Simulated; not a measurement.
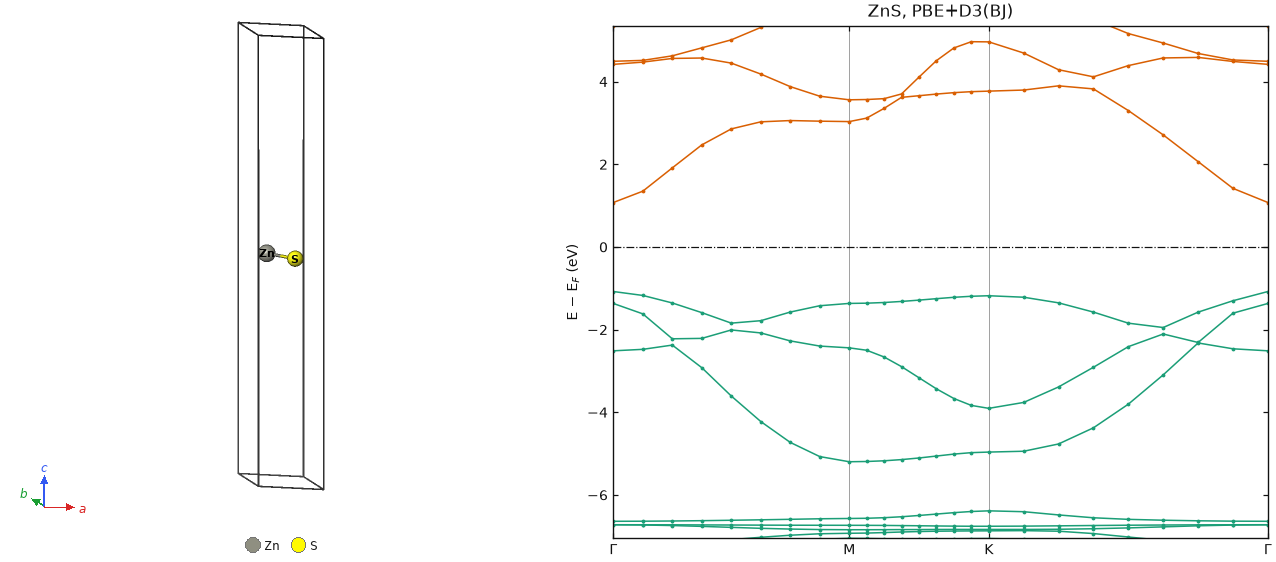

Band structure, beside the structure. Energies are counted from the Fermi level.

Calculation on ZnS (slab), 2 atoms in the cell, honeycomb type, strain along x +0.050, atoms relaxed.

Method: DFT PBE+D3(BJ), scalar-relativistic, plane waves, PAW, no spin polarisation, 9×9×1 k mesh, 420 eV cutoff, Gaussian smearing of 0.02 eV.

### Metal, semiconductor or insulator, and what is the gap?

The bands leave a gap. The gap along this path is 2.15 eV and direct: both edges lie at Γ.

### How many bands meet at the valence-band top?

The top valence level at Γ is a single band, not degenerate (spin aside).

### What are the direct gaps at Γ, M and K?

The direct gaps are 2.15 eV at Γ, 4.40 eV at M and 4.95 eV at K.

### How much do the top valence band and the lowest conduction band disperse along the path?

The top valence band spans 0.9 eV and the lowest conduction band 2.8 eV.

Cost: the PBE+D3(BJ) relaxation behind this (2 atoms in its input) took 63 s (wall time) on one thread (processor not recorded). The program was a development build.
